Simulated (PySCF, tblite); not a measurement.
**C₄H₈BrGaO: geometry, infrared bands and NMR shifts**

What infrared bands and NMR shifts should C₄H₈BrGaO (`C=C[CH2][Ga]([Br])[O]C`) show?

Computed with tblite 0.8.0 and PySCF 2.14.0, with density-fitted response routines of our own, on a single molecule in the gas phase. Atoms count from 0, in the outputs and in this text.

### Step 1. The starting structure

15 atoms, charge 0, multiplicity 1; geometry from: force field or distance geometry start.

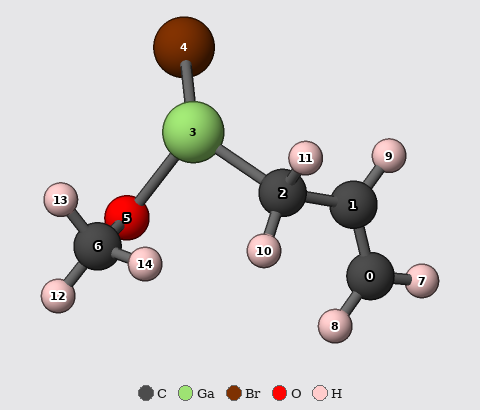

As it starts; carbon dark grey, gallium green, bromine brown, oxygen red, hydrogen pink, atoms numbered.

### Step 2. Relaxing the molecule with GFN2-xTB

What the job is given:

```
{"job": {"kind": "relax", "xc": "GFN2-xTB", "basis": "xTB"}, "charge": 0, "multiplicity": 1}
C      1.260000     0.756800    -2.074600
C      1.501200    -0.303200    -1.313200
C      0.359100    -0.918100    -0.537000
Ga     0.186800    -1.098900     1.340900
Br     2.058000    -0.470800     2.916000
O     -0.799500     0.674200     1.707200
C     -2.076700     0.145700     1.442200
H      2.126200     1.166600    -2.600800
H      0.262600     1.187800    -2.161200
H      2.502500    -0.711000    -1.235000
H     -0.613400    -0.543100    -0.963000
H      0.421300    -2.015400    -0.798100
H     -2.803400     0.987200     1.586400
H     -2.266600    -0.586000     2.240000
H     -2.122700    -0.275300     0.428300
```

On the command line:

```
OMP_NUM_THREADS=1 python probes_run.py task.json out
```

This one command runs all jobs of the session in turn.

Output:

```text
step      E/eV     max force
  0    -597.29189    5.001
  1    -597.94883    3.649
  2    -598.52235    1.791
  3    -598.66934    1.450
  4    -598.79873    1.525
  5    -599.01857    1.571
  6    -599.14904    1.338
  7    -599.23436    1.098
  8    -599.30258    0.720
  9    -599.32771    0.504
 10    -599.35366    0.420
 11    -599.37416    0.397
 12    -599.39417    0.394
 13    -599.41114    0.295
 14    -599.42643    0.267
 15    -599.44408    0.320
 16    -599.46598    0.443
 17    -599.48795    0.428
 18    -599.50482    0.293
 19    -599.51742    0.352
 20    -599.52976    0.316
 21    -599.54207    0.313
 22    -599.55166    0.247
 23    -599.55969    0.273
 24    -599.56888    0.345
 25    -599.58044    0.351
 26    -599.59233    0.272
 27    -599.60014    0.168
 28    -599.60325    0.177
 29    -599.60586    0.150
 30    -599.60766    0.092
 31    -599.60984    0.094
 32    -599.61049    0.092
 33    -599.61200    0.083
 34    -599.61342    0.095
 35    -599.61562    0.122
 36    -599.61794    0.123
 37    -599.62076    0.145
 38    -599.62384    0.134
 39    -599.62662    0.148
 40    -599.62863    0.110
 41    -599.63004    0.098
 42    -599.63112    0.109
 43    -599.63233    0.095
 44    -599.63364    0.081
 45    -599.63476    0.076
 46    -599.63570    0.083
 47    -599.63667    0.083
 48    -599.63797    0.084
 49    -599.63954    0.119
 50    -599.64115    0.102
 51    -599.64220    0.088
 52    -599.64327    0.104
 53    -599.64470    0.121
 54    -599.64614    0.106
 55    -599.64724    0.076
 56    -599.64795    0.061
 57    -599.64852    0.056
 58    -599.64910    0.055
 59    -599.64965    0.066
 60    -599.65026    0.089
 61    -599.65118    0.105
 62    -599.65262    0.105
 63    -599.65444    0.128
 64    -599.65617    0.080
 65    -599.65708    0.086
 66    -599.65796    0.077
 67    -599.65854    0.083
 68    -599.65959    0.058
 69    -599.65980    0.037
 70    -599.65997    0.036
 71    -599.66016    0.039
 72    -599.66053    0.057
 73    -599.66100    0.057
 74    -599.66146    0.053
 75    -599.66182    0.037
 76    -599.66212    0.040
 77    -599.66243    0.039
 78    -599.66273    0.037
 79    -599.66295    0.037
 80    -599.66315    0.036
 81    -599.66337    0.044
 82    -599.66363    0.038
 83    -599.66392    0.060
 84    -599.66430    0.085
 85    -599.66486    0.097
 86    -599.66566    0.089
 87    -599.66653    0.056
 88    -599.66724    0.062
 89    -599.66775    0.061
 90    -599.66828    0.064
 91    -599.66891    0.056
 92    -599.66965    0.059
 93    -599.67002    0.046
 94    -599.67031    0.046
 95    -599.67062    0.051
 96    -599.67114    0.060
 97    -599.67175    0.054
 98    -599.67199    0.082
 99    -599.67240    0.044
100    -599.67253    0.031
101    -599.67269    0.022
102    -599.67282    0.022
103    -599.67297    0.023
104    -599.67308    0.020
105    -599.67315    0.015
106    -599.67321    0.019
107    -599.67327    0.018
108    -599.67337    0.023
109    -599.67352    0.030
110    -599.67372    0.037
111    -599.67396    0.045
112    -599.67426    0.050
113    -599.67466    0.054
114    -599.67527    0.055
115    -599.67622    0.076
116    -599.67759    0.078
117    -599.67921    0.095
118    -599.68059    0.076
119    -599.68150    0.103
120    -599.68229    0.083
121    -599.68289    0.067
122    -599.68356    0.078
123    -599.68394    0.039
124    -599.68427    0.033
125    -599.68443    0.024
126    -599.68450    0.034
127    -599.68457    0.020
128    -599.68466    0.019
129    -599.68473    0.027
130    -599.68481    0.021
131    -599.68487    0.034
132    -599.68497    0.031
133    -599.68520    0.038
134    -599.68573    0.058
135    -599.68648    0.078
136    -599.68761    0.101
137    -599.68904    0.104
138    -599.69102    0.112
139    -599.68747    0.261
140    -599.69424    0.201
141    -599.69626    0.165
142    -599.69967    0.123
143    -599.70050    0.297
144    -599.70433    0.151
145    -599.70659    0.096
146    -599.70991    0.216
147    -599.71094    0.201
148    -599.71202    0.140
149    -599.71409    0.118
150    -599.71475    0.138
151    -599.71522    0.138
152    -599.71604    0.072
153    -599.71667    0.096
154    -599.71746    0.118
155    -599.71879    0.074
156    -599.71978    0.147
157    -599.72053    0.099
158    -599.72085    0.140
159    -599.72191    0.045
160    -599.72225    0.030
161    -599.72280    0.061
162    -599.72304    0.036
163    -599.72323    0.041
164    -599.72348    0.051
165    -599.72361    0.047
166    -599.72377    0.031
167    -599.72391    0.032
168    -599.72405    0.025
169    -599.72416    0.030
170    -599.72427    0.036
171    -599.72435    0.031
172    -599.72440    0.017
173    -599.72444    0.010
174    -599.72446    0.012
175    -599.72447    0.011
176    -599.72448    0.008
```

The steps of the relaxation: (not every step is listed)

```tsv
step	energy from step 0 (eV)	largest force (eV/Å)
0	0.0000	5.0010
1	-0.6569	3.6487
2	-1.2305	1.7908
3	-1.3775	1.4500
4	-1.5068	1.5247
5	-1.7267	1.5708
6	-1.8572	1.3385
7	-1.9425	1.0980
8	-2.0107	0.7204
24	-2.2770	0.3450
40	-2.3367	0.1099
56	-2.3561	0.0614
72	-2.3686	0.0565
88	-2.3754	0.0621
104	-2.3812	0.0204
120	-2.3904	0.0831
136	-2.3957	0.1008
152	-2.4242	0.0716
168	-2.4322	0.0249
171	-2.4325	0.0310
172	-2.4325	0.0173
173	-2.4325	0.0105
174	-2.4326	0.0123
175	-2.4326	0.0112
176	-2.4326	0.0080
```

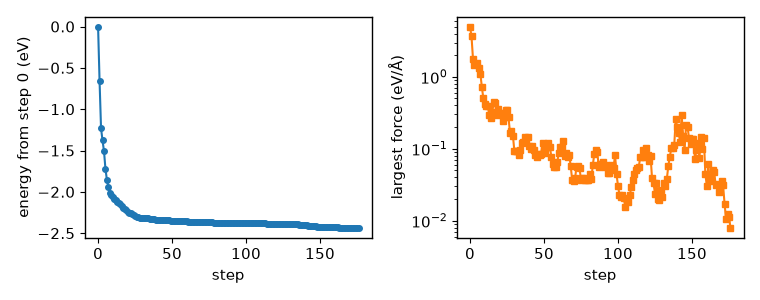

Energy and force, step by step.

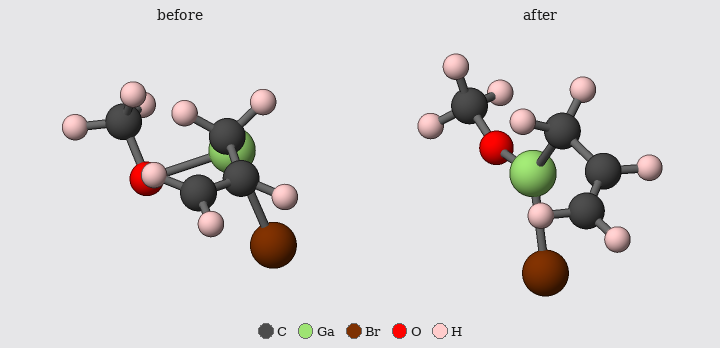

The geometry before (left) and after (right).

Distances of close pairs at the start and the end, largest changes first:

```tsv
bond	before (Å)	after (Å)	change (Å)
Ga3–O5	2.062	1.737	-0.325
Ga3–Br4	2.525	2.292	-0.233
C2–Ga3	1.894	2.095	+0.201
C2–H11	1.130	1.092	-0.038
C1–C2	1.512	1.476	-0.035
C2–H10	1.126	1.093	-0.033
C6–H12	1.121	1.093	-0.029
C0–H7	1.093	1.076	-0.018
```

The final coordinates are the input of the step that follows.

### Step 3. Infrared spectrum with GFN2-xTB

What the job is given:

```
{"job": {"kind": "ir", "xc": "GFN2-xTB", "basis": "xTB"}, "charge": 0, "multiplicity": 1}
C      2.252631     0.421700    -2.144057
C      1.690272    -0.616156    -1.537636
C      0.256785    -0.689715    -1.192722
Ga     0.009924     0.144353     0.713201
Br     1.662729     1.428091     1.648693
O     -1.310207     0.102149     1.840765
C     -2.586510    -0.248794     2.328137
H      3.301914     0.440116    -2.379772
H      1.675199     1.284735    -2.438905
H      2.296567    -1.464417    -1.242106
H     -0.363829    -0.090117    -1.863375
H     -0.127103    -1.710976    -1.150541
H     -3.006041     0.613476     2.851716
H     -2.496027    -1.083032     3.027785
H     -3.260719    -0.534734     1.516904
```

Output:

```text
mode    cm-1     km/mol
  1      28.0      0.38
  2      30.4      0.16
  3      36.6      1.01
  4      65.3      1.09
  5      75.8      3.04
  6      93.4      1.98
  7     132.3     24.87
  8     145.7     12.96
  9     188.9      4.37
 10     271.3     15.00
 11     394.2     34.11
 12     415.0     10.91
 13     445.8     42.50
 14     654.3     10.48
 15     690.2     30.57
 16     881.7     18.26
 17     941.3      3.48
 18     996.9     10.17
 19    1004.9      8.41
 20    1060.9     23.23
 21    1088.0    195.38
 22    1129.4     16.43
 23    1133.8      9.75
 24    1157.2      3.20
 25    1285.7      2.18
 26    1390.1      0.43
 27    1412.0      3.48
 28    1421.1      2.15
 29    1476.3      3.59
 30    1476.8      2.95
 31    1666.8      3.23
 32    2930.4     12.45
 33    2941.4     11.40
 34    2942.8     38.13
 35    2954.7     31.42
 36    2961.6     36.21
 37    3039.6     19.36
 38    3084.4     19.07
 39    3138.9     13.90
```

Which atoms move in the most intense modes:

```tsv
cm⁻¹	km/mol	atoms
132	24.9	O5 71 %
394	34.1	C2 31 %, Ga3 21 %
446	42.5	Ga3 31 %, C2 18 %, O5 16 %, C6 16 %
690	30.6	H11 36 %, H10 30 %, C2 24 %
1088	195.4	O5 52 %, C6 41 %
2943	38.1	H14 84 %
2955	31.4	H13 62 %, H12 28 %
2962	36.2	H12 62 %, H13 27 %
```

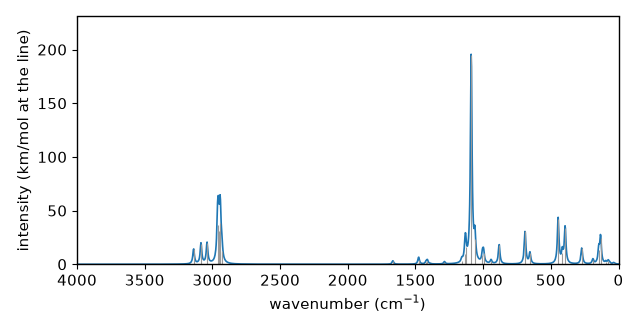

The infrared spectrum from these modes, unscaled. Lines are broadened to a width of 14 cm⁻¹ (Lorentzian).

### Step 4. NMR shieldings: PBE0/pcSseg-1

Same as in step 3 but for these lines:

```diff
@@ -1,2 +1,2 @@
-{"job": {"kind": "ir", "xc": "GFN2-xTB", "basis": "xTB"}, "charge": 0, "multiplicity": 1}
+{"job": {"kind": "nmr", "xc": "PBE0", "basis": "pcSseg-1"}, "charge": 0, "multiplicity": 1}
 C      2.252631     0.421700    -2.144057
```

Method: GIAO PBE0/pcSseg-1 NMR shielding, non-relativistic, gas phase.

Output:

```text
coarse grid: 60424 points
cycle   1  E = -4729.9834197001  dE = -1.100e+00  |g| = 1.415e+00  |ddm| = 3.687e+00
cycle   2  E = -4729.4394247790  dE =  5.440e-01  |g| = 2.126e+00  |ddm| = 2.006e+00
cycle   3  E = -4730.1404043611  dE = -7.010e-01  |g| = 5.028e-01  |ddm| = 1.603e+00
cycle   4  E = -4730.1846578471  dE = -4.425e-02  |g| = 1.589e-01  |ddm| = 4.016e-01
cycle   5  E = -4730.1881242874  dE = -3.466e-03  |g| = 4.255e-02  |ddm| = 1.432e-01
cycle   6  E = -4730.1883795612  dE = -2.553e-04  |g| = 8.458e-03  |ddm| = 3.583e-02
cycle   7  E = -4730.1883930672  dE = -1.351e-05  |g| = 3.302e-03  |ddm| = 9.139e-03
cycle   8  E = -4730.1883956031  dE = -2.536e-06  |g| = 1.224e-03  |ddm| = 3.309e-03
final grid: 125384 points
cycle   9  E = -4730.1884349052  dE =  6.857e-07  |g| = 2.081e-03  |ddm| = 2.757e-03
cycle  10  E = -4730.1884324893  dE =  2.416e-06  |g| = 3.680e-03  |ddm| = 4.573e-03
cycle  11  E = -4730.1884360200  dE = -3.531e-06  |g| = 1.868e-04  |ddm| = 2.944e-03
cycle  12  E = -4730.1884360269  dE = -6.961e-09  |g| = 2.056e-05  |ddm| = 1.322e-04
cycle  13  E = -4730.1884360270  dE = -6.912e-11  |g| = 8.014e-06  |ddm| = 1.862e-05
converged SCF energy = -4730.1884360270

GIAO shielding tensors (ppm)
atom      isotropic    diamagn.    paramagn.     s11        s22        s33       span
  0 C       62.174     253.362    -191.188    -54.839     81.675    159.687    214.526
  1 C       45.333     256.121    -210.788    -77.234     48.324    164.910    242.143
  2 C      152.292     253.844    -101.552    125.766    158.696    172.414     46.648
  3 Ga    1445.989    2642.428   -1196.439   1248.114   1429.803   1660.049    411.935
  4 Br    2626.149    3127.643    -501.494   2143.655   2861.679   2873.113    729.458
  5 O      249.865     404.853    -154.988    141.758    262.893    344.944    203.186
  6 C      125.263     239.230    -113.967     92.606     98.864    184.319     91.712
  7 H       26.242      28.018      -1.775     22.569     25.996     30.162      7.592
  8 H       26.269      31.720      -5.451     21.474     26.239     31.095      9.621
  9 H       25.502      30.244      -4.743     22.697     25.903     27.905      5.208
 10 H       29.103      32.527      -3.425     25.183     27.603     34.521      9.338
 11 H       29.291      31.796      -2.505     24.832     27.860     35.182     10.350
 12 H       27.170      26.901       0.269     22.461     24.575     34.475     12.014
 13 H       27.268      27.274      -0.006     22.641     24.536     34.627     11.986
 14 H       27.257      28.948      -1.691     22.587     24.831     34.354     11.767
```

It took 75 s on 1 thread of Arm Neoverse N1, shared host; peak memory 1.1 GiB.

Shifts follow as δ = σ(reference) − σ, with reference shieldings (ppm) from runs at the same level and on the same kind of geometry: ¹H TMS 31.72, ¹³C TMS 186.9, ¹⁷O H2O 336.1, ⁷⁹Br HBr 2622. The references are single molecules in the gas phase, so shifts against H2O, NH3, PH3, H3PO4 or CFCl3 are not on the usual liquid scales and can be off by tens of ppm. Atoms listed in one row are averaged.

```tsv
atoms	environment	σ (ppm)	δ (ppm)
C1	alkene CH	45.3	141.6
C0	terminal =CH2 carbon	62.2	124.8
C6	methyl carbon bonded to O	125.3	61.7
C2	allylic sp3 CH2 bonded to Ga	152.3	34.6
H9	hydrogen on an alkene CH	25.50	6.22
H7	hydrogen on a terminal =CH2 carbon	26.24	5.47
H8	hydrogen on a terminal =CH2 carbon	26.27	5.45
H12, H13, H14	hydrogen on a methyl carbon bonded to O	27.23	4.49
H10, H11	hydrogen on an allylic sp3 CH2 bonded to Ga	29.20	2.52
Ga3	Ga bonded to C, Br, O	1446	–
Br4	bromine bonded to Ga	2626	-4
O5	oxygen bonded to C, Ga	249.9	86.2
```

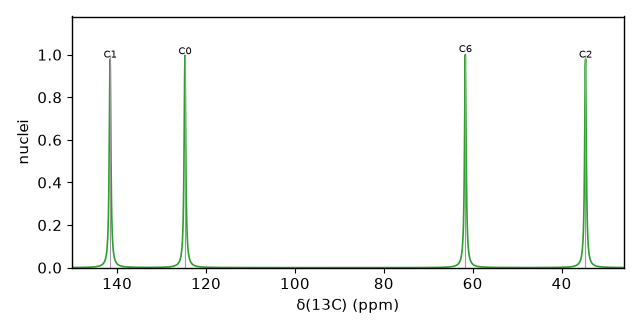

¹³C lines at the computed shifts, without couplings. Lines are broadened to a width of 0.43 ppm (Lorentzian).

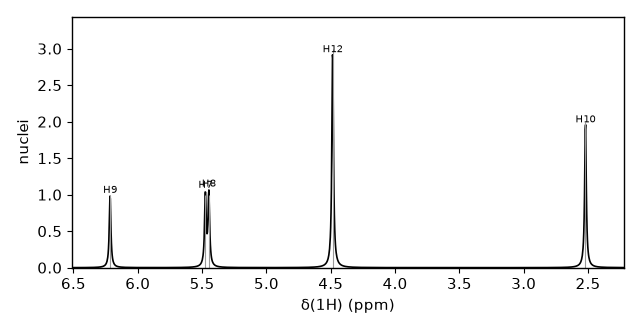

¹H lines at the computed shifts, without couplings. Lines are broadened to a width of 0.01 ppm (Lorentzian).

Charges from the same density, by scheme (e):

```tsv
atoms	Mulliken	IAO	Hirshfeld	ESP fit
C0	-0.14	-0.33	-0.11	-0.54
C1	-0.23	-0.12	-0.05	-0.13
C2	-0.50	-0.51	-0.15	-0.20
Ga3	1.08	0.82	0.50	0.68
Br4	-0.43	-0.26	-0.20	-0.27
O5	-0.77	-0.59	-0.30	-0.50
C6	0.04	-0.18	-0.04	-0.02
```

Hirshfeld charges:

C0 -0.11; C1 -0.05; C2 -0.15; Ga3 0.50; Br4 -0.20; O5 -0.30; C6 -0.04; H7 0.05; H8 0.04; H9 0.05; H10 0.04; H11 0.04; H12 0.05; H13 0.04; H14 0.04

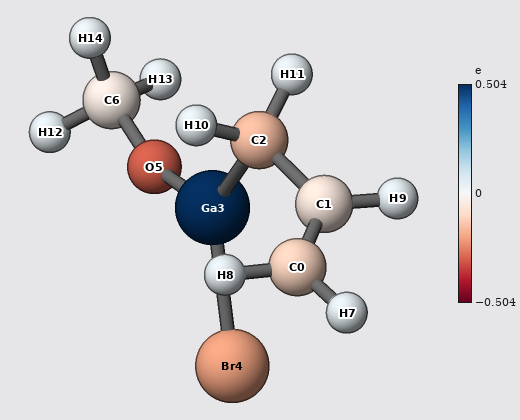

Hirshfeld charges, as colours on the atoms.

Mayer bond orders: C0–C1 1.95, C1–C2 1.05, C2–Ga3 0.85, Ga3–Br4 0.88, Ga3–O5 0.87, O5–C6 0.89.

### Step 5. What came out

| quantity | value |
| --- | --- |
| strongest single infrared mode (GFN2-xTB) | 1088 cm⁻¹, 195 km/mol |
| zero-point energy (GFN2-xTB) | 67.5 kcal/mol |
| ¹³C shifts against TMS (PBE0/pcSseg-1) | 141.6, 124.8, 61.7, 34.6 ppm |
| ¹H shifts against TMS (PBE0/pcSseg-1, means over atoms taken as alike) | 6.22, 5.47, 5.45, 4.49, 2.52 ppm |
| ⁷⁹Br shifts against HBr (PBE0/pcSseg-1) | -4 ppm |
| ¹⁷O shifts against H2O (PBE0/pcSseg-1) | 86.2 ppm |
| shieldings of Ga (PBE0/pcSseg-1) | Ga3 1446.0 ppm |

What this shows: The optimisation took 176 steps and gained 2.433 eV; among the close pairs (by a distance rule), Ga3–O5 changed most, from 2.062 to 1.737 Å. All 39 modes are real, so the xTB geometry is a minimum. The strongest single mode, at 1088 cm⁻¹, moves mainly O5 and C6. GFN2-xTB is a fitted tight-binding method: band positions and strengths are rough. Its intensities can rank the bands wrongly. C1 (alkene CH) lies farthest downfield among carbon, at 141.6 ppm; as expected for a trigonal carbon in a double bond. H9 (hydrogen on an alkene CH) lies farthest downfield among hydrogen, at 6.22 ppm; attached to an sp2 carbon and in the plane of the double bond. At PBE0/pcSseg-1: The widest tensor belongs to Br4: span 729 ppm, with a paramagnetic part of -501 ppm. Spin-orbit coupling is left out, which matters for shieldings and couplings at and beside the heavy atoms.
